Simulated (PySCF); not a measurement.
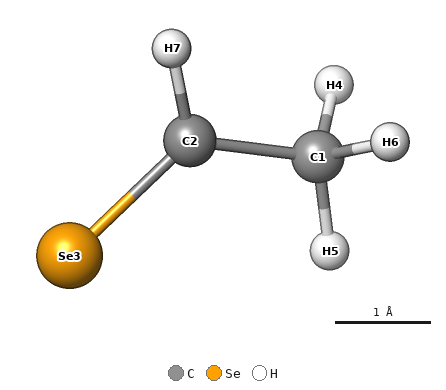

The structure (ball-and-stick view, seen at a tilt; atoms are numbered from 1 in the order of the input). Bond lengths as drawn: C–C 1.48 Å, C–H 1.09 Å and C–Se 1.75 Å.

## Run report: C2H4Se, NMR shielding calculation

The run: NMR shielding calculation of C2H4Se (ethaneselenal). Method and program: GIAO PBE0/pcSseg-1 NMR shielding, non-relativistic, gas phase (PySCF 2.14.0).

The geometry comes from this level: GFN2-xTB. Figures and captions count atoms from 1; the log counts them from 0 in places.

### Input
```
{"job": {"kind": "nmr", "xc": "PBE0", "basis": "pcSseg-1"}, "charge": 0, "multiplicity": 1}
C     -0.676776    -0.091903    -0.052337
C      0.760961     0.218468     0.088096
Se     2.081099    -0.888135    -0.234879
H     -1.183944     0.057469     0.902620
H     -0.832600    -1.113973    -0.387841
H     -1.135712     0.596241    -0.764470
H      0.990306     1.226737     0.421733
```

The first line tells a small driver script what to run in PySCF; the rest is the geometry in Å.

Launch command:
```bash
OMP_NUM_THREADS=1 python <driver script> task.json out
```

### The program's output
```
coarse grid: 27584 points
cycle   1  E = -2479.4665398732  dE = -8.086e-01  |g| = 6.614e-01  |ddm| = 2.484e+00
cycle   2  E = -2479.4603660230  dE =  6.174e-03  |g| = 4.107e-01  |ddm| = 6.109e-01
cycle   3  E = -2479.4700081400  dE = -9.642e-03  |g| = 2.752e-01  |ddm| = 5.646e-01
cycle   4  E = -2479.4915257232  dE = -2.152e-02  |g| = 6.748e-02  |ddm| = 3.067e-01
cycle   5  E = -2479.4924578642  dE = -9.321e-04  |g| = 1.094e-02  |ddm| = 6.768e-02
cycle   6  E = -2479.4924922996  dE = -3.444e-05  |g| = 1.763e-03  |ddm| = 1.375e-02
cycle   7  E = -2479.4924932073  dE = -9.077e-07  |g| = 3.192e-04  |ddm| = 2.146e-03
final grid: 56984 points
cycle   8  E = -2479.4924868289  dE =  2.846e-08  |g| = 5.059e-04  |ddm| = 1.153e-03
cycle   9  E = -2479.4924865990  dE =  2.299e-07  |g| = 1.062e-03  |ddm| = 1.553e-03
cycle  10  E = -2479.4924868881  dE = -2.892e-07  |g| = 9.524e-05  |ddm| = 1.059e-03
cycle  11  E = -2479.4924868902  dE = -2.022e-09  |g| = 1.114e-05  |ddm| = 8.360e-05
cycle  12  E = -2479.4924868902  dE = -3.729e-11  |g| = 1.011e-06  |ddm| = 1.548e-05
```

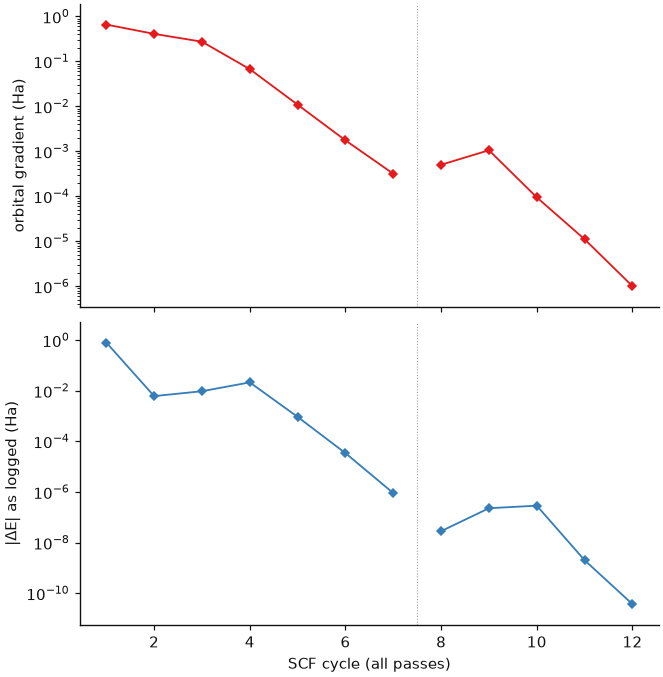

Convergence of the self-consistent field: orbital gradient and size of the energy change against the SCF cycle. The dotted line marks the change from a coarse to the final integration grid. The first 7 cycles use a coarse grid, the final grid takes over at cycle 8, and the field converges after 12 cycles in all.

```
converged SCF energy = -2479.4924868902

GIAO shielding tensors (ppm)
atom      isotropic    diamagn.    paramagn.     s11        s22        s33       span
  0 C      139.755     249.225    -109.470    106.103    135.202    177.961     71.858
  1 C     -106.265     255.901    -362.166   -316.426   -159.312    156.943    473.368
  2 Se    -894.671    2998.102   -3892.774  -4129.745   -447.430   1893.161   6022.905
  3 H       28.392      29.179      -0.787     25.946     26.983     32.247      6.301
  4 H       28.179      29.709      -1.530     25.555     28.729     30.253      4.699
  5 H       28.400      29.176      -0.776     25.956     26.985     32.257      6.301
  6 H       19.187      29.938     -10.752     11.220     19.812     26.528     15.309
```

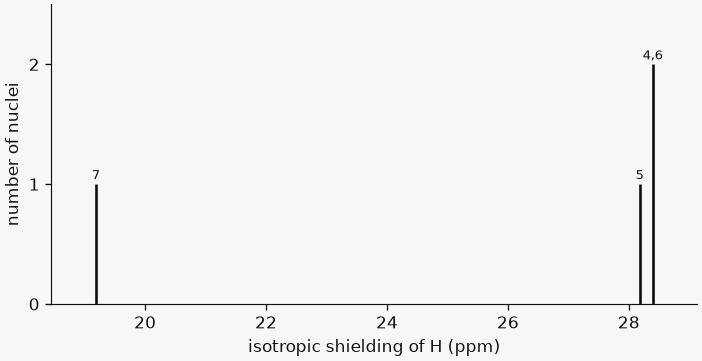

Isotropic shieldings of the hydrogen nuclei in this fixed geometry, labelled by atom number; shielding grows to the right, so chemical shift grows to the left. The least shielded is H7 (19.2 ppm), the most shielded H6 (28.4 ppm).

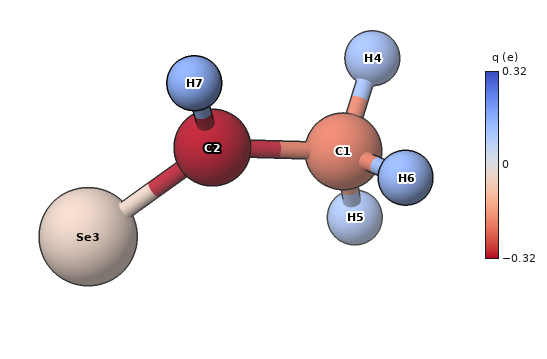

Mulliken charges, as the colour of each atom (ball-and-stick view, seen at an oblique angle; atoms are numbered from 1 in the order of the input; Mulliken charges depend strongly on the basis). By element: C −0.31 to −0.21, Se −0.05 and H +0.13 to +0.15 e.

### Key numbers

```json
{"quantity": "outcome", "value": "converged"}
{"quantity": "total energy", "value": "−2479.492487 hartree"}
{"quantity": "HOMO", "value": "−6.17 eV"}
{"quantity": "LUMO", "value": "−2.34 eV"}
{"quantity": "dipole moment", "value": "2.35 D"}
{"quantity": "isotropic shielding, C", "value": "−106.3 to 139.8 ppm"}
{"quantity": "isotropic shielding, Se", "value": "−894.7 ppm"}
{"quantity": "isotropic shielding, H", "value": "19.2 to 28.4 ppm"}
{"quantity": "hardware", "value": "1 CPU thread, shared host"}
{"quantity": "wall time", "value": "6.8 s"}
{"quantity": "peak memory", "value": "0.42 GiB"}
```

Spin–orbit coupling is left out, which matters for the heavy atoms.

Hardware used: one thread of Intel Xeon Platinum 8488C. The machine was shared with other jobs.
